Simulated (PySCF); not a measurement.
## Two runs on C3H5ClN2Si

System: C3H5ClN2Si, SMILES [SiH3]c1c[nH]c(Cl)n1.
Method of the first run: GIAO PBE0/6-31G* NMR shielding, non-relativistic, gas phase (PySCF 2.14.0).

The geometry comes from this level: PBE0-D3(BJ)/def2-SVP. Text and figures count atoms from 1; the logs count them from 0 in places.

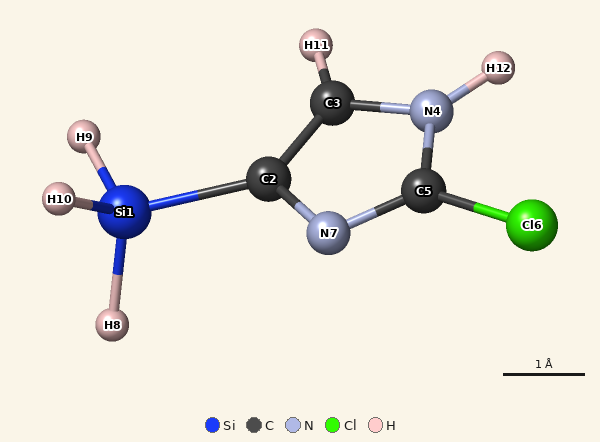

Fig. 1: The structure as given in the input (ball-and-stick view, seen at a tilt; atoms are numbered from 1 in the order of the input).

### Input, the first run
```
{"job": {"kind": "nmr", "xc": "PBE0", "basis": "6-31G*", "pop": true}, "charge": 0, "multiplicity": 1}
Si     2.122794     0.286056     0.395417
C      0.293938     0.114524     0.062871
C     -0.443760    -1.034217    -0.135302
N     -1.732530    -0.619815    -0.346626
C     -1.720647     0.739266    -0.266719
Cl    -3.159245     1.635224    -0.477427
N     -0.539250     1.216695    -0.026285
H      2.801069     1.036990    -0.702722
H      2.707587    -1.088534     0.476734
H      2.368091     0.999511     1.683578
H     -0.163573    -2.084775    -0.143776
H     -2.545159    -1.195464    -0.524376
```

The first line tells a small driver script what to run in PySCF; the rest is the geometry in Å.

Command:
```bash
OMP_NUM_THREADS=1 python <driver script> task.json out
```

Hardware: 1 CPU thread, shared host.

### Output (the first run)
```
coarse grid: 11736 points
cycle   1  E = -975.9434672743  dE =  1.228e+00  |g| = 4.777e-01  |ddm| = 3.683e+00
cycle   2  E = -975.8145137504  dE =  1.290e-01  |g| = 8.964e-01  |ddm| = 1.386e+00
cycle   3  E = -976.0038789035  dE = -1.894e-01  |g| = 8.247e-02  |ddm| = 8.950e-01
cycle   4  E = -976.0049541878  dE = -1.075e-03  |g| = 4.729e-02  |ddm| = 1.094e-01
cycle   5  E = -976.0054279759  dE = -4.738e-04  |g| = 1.509e-02  |ddm| = 5.717e-02
cycle   6  E = -976.0054871975  dE = -5.922e-05  |g| = 2.932e-03  |ddm| = 1.944e-02
cycle   7  E = -976.0054890501  dE = -1.853e-06  |g| = 1.065e-03  |ddm| = 3.652e-03
final grid: 106144 points
cycle   8  E = -975.9364849139  dE = -2.156e-05  |g| = 6.849e-03  |ddm| = 2.015e-02
cycle   9  E = -975.9364775385  dE =  7.375e-06  |g| = 8.949e-03  |ddm| = 1.635e-02
cycle  10  E = -975.9364967973  dE = -1.926e-05  |g| = 7.440e-04  |ddm| = 9.574e-03
cycle  11  E = -975.9364969233  dE = -1.260e-07  |g| = 2.834e-04  |ddm| = 1.002e-03
cycle  12  E = -975.9364969411  dE = -1.785e-08  |g| = 9.440e-05  |ddm| = 3.469e-04
cycle  13  E = -975.9364969430  dE = -1.860e-09  |g| = 3.707e-05  |ddm| = 1.186e-04
cycle  14  E = -975.9364969433  dE = -3.108e-10  |g| = 1.255e-05  |ddm| = 4.699e-05
converged SCF energy = -975.9364969433

GIAO shielding tensors (ppm)
atom      isotropic    diamagn.    paramagn.     s11        s22        s33       span
  0 Si     465.192     883.119    -417.926    445.869    456.998    492.711     46.842
  1 C       69.934     252.517    -182.583     10.385     51.854    147.563    137.177
  2 C       73.896     259.084    -185.188     -6.784     82.038    146.433    153.218
  3 N      105.554     329.676    -224.122     23.179    125.840    167.642    144.462
  4 C       65.345     259.034    -193.689     -1.895     87.241    110.689    112.584
  5 Cl     778.397    1144.843    -366.446    564.425    708.411   1062.356    497.931
  6 N       -6.370     326.495    -332.865   -199.706    -59.526    240.121    439.827
  7 H       27.376      28.983      -1.607     24.257     25.610     32.262      8.005
  8 H       27.523      29.546      -2.023     23.979     26.707     31.882      7.903
  9 H       27.358      28.971      -1.613     24.173     25.688     32.213      8.039
 10 H       25.190      30.860      -5.671     22.352     26.407     26.811      4.459
 11 H       24.843      30.159      -5.316     19.251     25.613     29.666     10.415
```

For the second run the input was changed thus:
```diff
-"basis": "6-31G*"
+"basis": "aug-cc-pVDZ"
```

What does this change do to the results?

The total energy of the second run is 50.0 kcal/mol lower, which measures the change of settings and not a stability. The HOMO goes from −6.71 to −6.89 eV. The LUMO goes from 0.46 to −0.39 eV. The dipole moment goes from 4.10 to 3.89 D. Of all shieldings, the largest change is that of Si1, by +24.6 ppm. Diffuse functions give room to the loosely bound empty orbitals, which lowers the LUMO. The number of SCF iterations is the same. The basis functions go from 116 to 214.

### Output (the second run)
```
coarse grid: 11736 points
cycle   1  E = -975.9328760178  dE =  1.246e+00  |g| = 4.701e-01  |ddm| = 8.673e+00
cycle   2  E = -975.7960872975  dE =  1.368e-01  |g| = 9.097e-01  |ddm| = 2.378e+00
cycle   3  E = -975.9911638638  dE = -1.951e-01  |g| = 8.126e-02  |ddm| = 1.406e+00
cycle   4  E = -975.9921183838  dE = -9.545e-04  |g| = 4.873e-02  |ddm| = 2.248e-01
cycle   5  E = -975.9926135834  dE = -4.952e-04  |g| = 1.529e-02  |ddm| = 9.584e-02
cycle   6  E = -975.9926743285  dE = -6.075e-05  |g| = 3.261e-03  |ddm| = 3.419e-02
cycle   7  E = -975.9926766815  dE = -2.353e-06  |g| = 1.188e-03  |ddm| = 7.595e-03
final grid: 106144 points
cycle   8  E = -976.0162033541  dE = -2.463e-05  |g| = 7.009e-03  |ddm| = 1.559e-01
cycle   9  E = -976.0161921463  dE =  1.121e-05  |g| = 9.821e-03  |ddm| = 3.337e-02
cycle  10  E = -976.0162157327  dE = -2.359e-05  |g| = 8.078e-04  |ddm| = 1.733e-02
cycle  11  E = -976.0162158637  dE = -1.310e-07  |g| = 3.807e-04  |ddm| = 2.287e-03
cycle  12  E = -976.0162158970  dE = -3.322e-08  |g| = 1.032e-04  |ddm| = 6.762e-04
cycle  13  E = -976.0162158991  dE = -2.174e-09  |g| = 4.344e-05  |ddm| = 2.453e-04
cycle  14  E = -976.0162158996  dE = -4.356e-10  |g| = 1.417e-05  |ddm| = 1.008e-04
converged SCF energy = -976.0162158996

GIAO shielding tensors (ppm)
atom      isotropic    diamagn.    paramagn.     s11        s22        s33       span
  0 Si     489.801     899.374    -409.573    467.540    475.314    526.549     59.010
  1 C       63.699     233.056    -169.357     -0.794     46.067    145.823    146.617
  2 C       71.691     241.979    -170.288    -10.987     80.573    145.486    156.473
  3 N      102.917     297.493    -194.576     13.038    127.139    168.575    155.536
  4 C       59.701     262.108    -202.408     -9.843     85.391    103.554    113.396
  5 Cl     771.231    1144.204    -372.974    546.239    706.618   1060.834    514.595
  6 N      -14.708     299.244    -313.951   -208.898    -68.040    232.815    441.713
  7 H       26.853      30.013      -3.160     23.806     24.993     31.761      7.955
  8 H       27.009      30.107      -3.098     23.320     26.075     31.633      8.312
  9 H       26.846      29.986      -3.141     23.734     25.079     31.724      7.991
 10 H       24.049      32.884      -8.835     21.424     24.522     26.202      4.778
 11 H       23.142      42.130     -18.988     17.983     24.358     27.085      9.102
```

### The two runs side by side

| quantity | the first run | the second run |
| --- | --- | --- |
| outcome | converged | converged |
| total energy (hartree) | −975.936497 | −976.016216 |
| HOMO (eV) | −6.71 | −6.89 |
| LUMO (eV) | 0.46 | −0.39 |
| dipole moment (D) | 4.10 | 3.89 |
| shielding of Si1 (ppm) | 465.2 | 489.8 |
| shielding of C2 (ppm) | 69.9 | 63.7 |
| shielding of C3 (ppm) | 73.9 | 71.7 |
| shielding of N4 (ppm) | 105.6 | 102.9 |
| shielding of C5 (ppm) | 65.3 | 59.7 |
| shielding of Cl6 (ppm) | 778.4 | 771.2 |
| shielding of N7 (ppm) | −6.4 | −14.7 |
| SCF iterations | 14 | 14 |
| basis functions | 116 | 214 |
| wall time (shared host) | 19 s | 46 s |

Hardware for the timed runs behind this: one thread of Arm Neoverse N1. The machines were shared with other jobs.
